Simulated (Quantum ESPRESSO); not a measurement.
# Band gap under strain: Cl-CC-Cl chair monolayer

Runs of a Cl-CC-Cl chair monolayer, by PBE in Quantum ESPRESSO; each point is a run of its own.

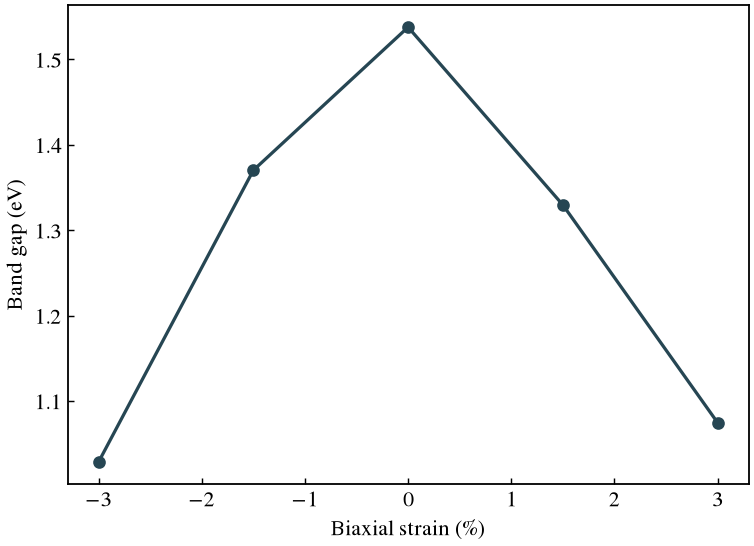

The gap is 1.54 eV in the starting cell, from which the strain counts, 1.03 eV at −3 % and 1.07 eV at +3 %. It is widest at 0 %. The gaps are taken between the mesh's k-points, so a finer mesh can make them a little smaller.

| Biaxial strain (%) | Band gap (eV) |
| --- | --- |
| −3 | 1.03 |
| −1.5 | 1.37 |
| 0 | 1.54 |
| 1.5 | 1.33 |
| 3 | 1.07 |

Unless a measurement is named, the values are calculated.

Measured cost: 6.5 min on 2 MPI ranks of Arm Neoverse V1, shared host (Quantum ESPRESSO, whole script of 5 runs, PBE, CCl, k-mesh 18×18×1, cutoff 40 Ry).

[This study's Quantum ESPRESSO runs used version 7.5.]
